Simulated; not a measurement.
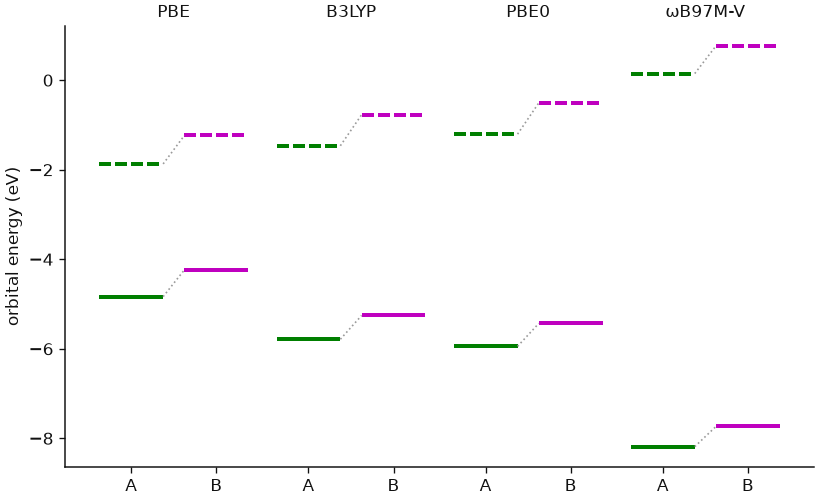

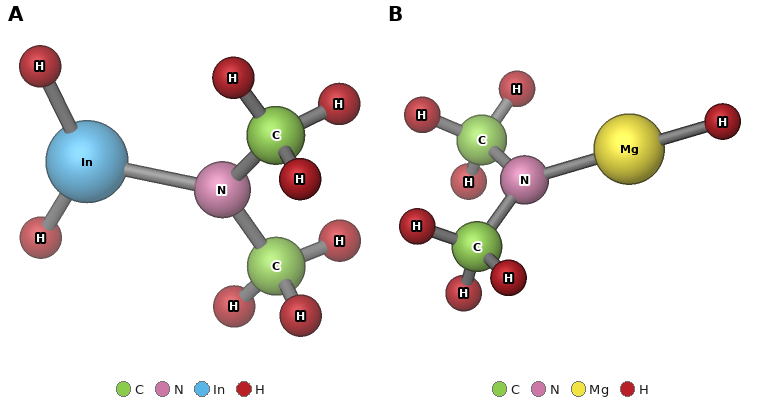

One change: A, C₂H₈InN (SMILES C[N](C)[InH2]), becomes B, C₂H₇MgN (SMILES C[N](C)[MgH]). InH₂ on N is replaced by MgH. HOMO (solid) and LUMO (dashed) computed in def2-TZVPP at PBE0-D4/def2-TZVP geometries, both minima by their frequencies, gas phase. Empty levels above zero depend strongly on the basis.

> What does the change do to HOMO and LUMO?

PBE: the HOMO rises by 0.60 eV, the LUMO rises by 0.64 eV, and the separation goes from 2.96 to 3.00 eV. B3LYP: the HOMO rises by 0.53 eV, the LUMO rises by 0.69 eV, and the separation goes from 4.32 to 4.48 eV. PBE0: the HOMO rises by 0.51 eV, the LUMO rises by 0.70 eV, and the separation goes from 4.74 to 4.93 eV. ωB97M-V: the HOMO rises by 0.45 eV, the LUMO rises by 0.62 eV, and the separation goes from 8.33 to 8.50 eV.

> Do the functionals agree on the effect?

They agree on the direction for both levels; the HOMO shift lies between 0.45 and 0.60 eV and the LUMO shift between 0.62 and 0.70 eV, while the separations themselves differ by up to 5.5 eV between functionals.

Known limits of this run: core potentials past krypton; spin-orbit coupling is left out, and with In it can shift these values.
